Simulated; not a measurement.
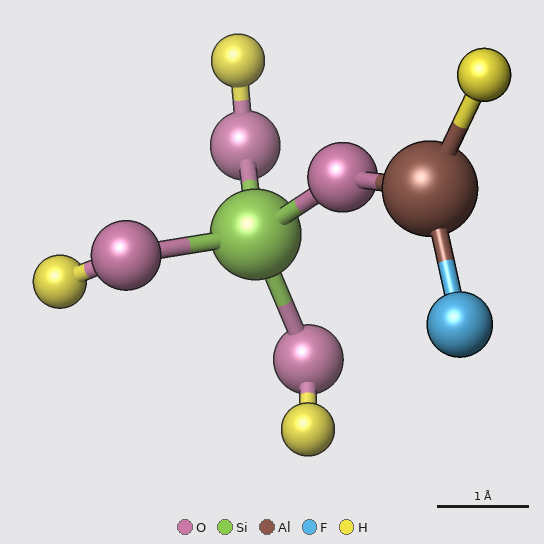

Ball-and-stick drawing of a structure. Every bond is drawn as one stick, whatever its order.

> Give the formula.

AlFH4O4Si, 11 atoms: 1 aluminium, 1 fluorine, 4 hydrogen, 4 oxygen and 1 silicon.

> Write the SMILES.

O[Si](O)(O)[O][AlH][F]

> Name some functional groups or characteristic bonds that it holds.

Among them: Si–O bond.

> How many bonds of each kind are drawn?

4 O–Si, 3 O–H, 1 Al–O, 1 Al–F, 1 Al–H.

More results for the same structure follow; atom numbers are the same in all pictures, views and colours differ. The computed structure is the end point of a PBE0-D4/def2-TZVP optimisation.

Symmetry

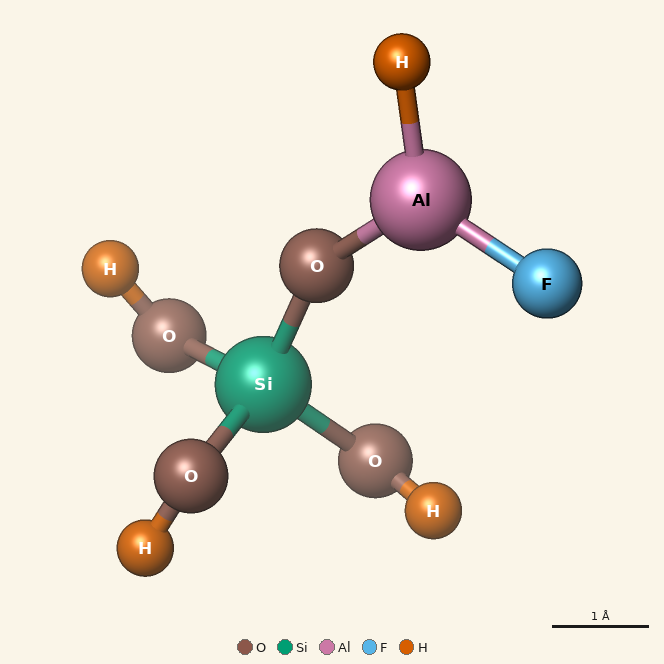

Atoms fade into the background with distance from the viewer. Masses are those of the most abundant isotopes; constants are for the rigid equilibrium geometry.

> What kind of rotor is it, and what are its rotational constants in MHz?

An asymmetric top (C1): A = 3279, B = 996, C = 948 MHz. Ray's parameter κ is −0.96, close to the prolate limit.

Vibrations

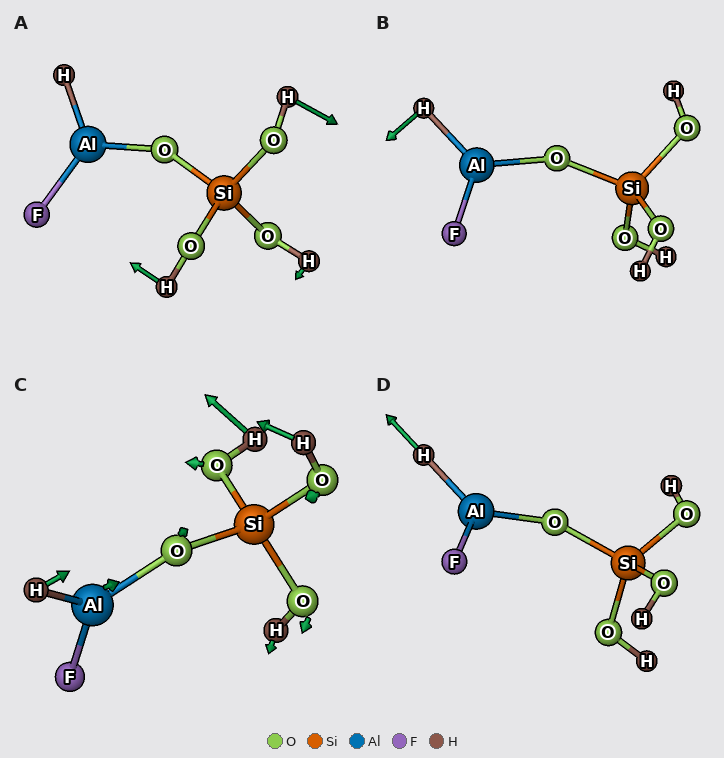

4 normal modes of one molecule or complex, as arrows. Harmonic vibrations computed with RKS PBE0-D4/def2-TZVP at a stationary point of the same level.

> Match the panels to the wavenumbers 127 cm⁻¹, 324 cm⁻¹, 667 cm⁻¹, 2019 cm⁻¹.

A: 127 cm⁻¹, a torsion or out-of-plane motion in which bond lengths and bond angles hardly change
B: 667 cm⁻¹, angle bending
C: 324 cm⁻¹, O–Si–O bending
D: 2019 cm⁻¹, Al–H stretching

Dipole moment

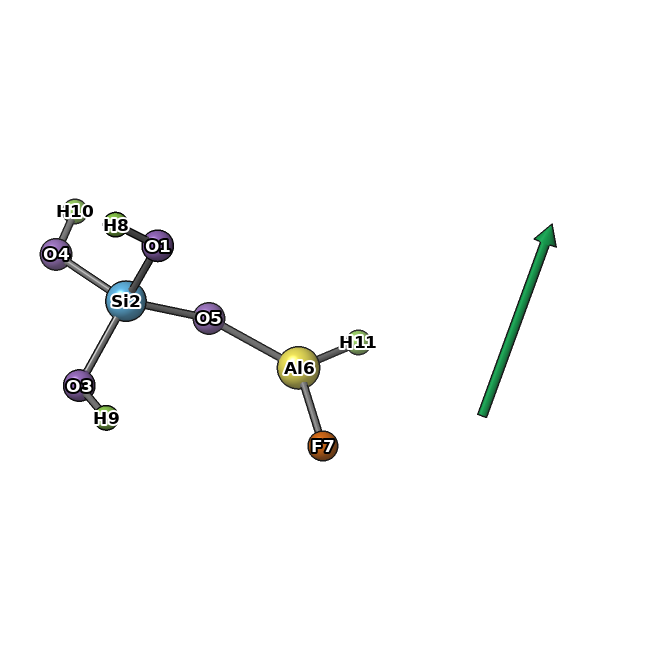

The arrow beside the molecule shows the direction of the dipole moment, from the negative to the positive end (its length means nothing). Level of theory: RKS ωB97M-V/def2-TZVPP.

> Estimate the dipole moment.

1.51 D; it points from the side of H9 to the side of O1, H8 (the outermost atoms at the two ends).

Electronic properties

Method: RKS r2SCAN-D4/def2-TZVPP.

> Estimate the HOMO–LUMO gap.

6.63 eV.

> Estimate the HOMO energy (Kohn–Sham orbital).

−7.60 eV.

> Estimate the vertical ionisation energy.

10.50 eV.

> What is the dispersion correction?

−6.4 kJ/mol.

Wall time of the runs with 11 atoms in the input: r2SCAN-D4/def2-TZVPP single point, 3.4 s; wB97M-V/def2-TZVPP single point, 10 s; r2SCAN-D4/def2-TZVPP, 30 s; PBE0-D4/def2-TZVP relaxation, 70 s; PBE0-D4/def2-TZVP vibrational analysis, 97 s. They ran on one NVIDIA H100 GPU, with 2 threads of AMD EPYC 7R13. Launch command: `dft run in.yaml --threads 2 --pin off --events-out ev --progress --plain --max-ram 32768MiB --backend cuda --devices 0, --max-vram 18GiB`. This isn't a like-for-like benchmark. The hosts and some GPUs were shared, so the times are rough. The program was a development build.
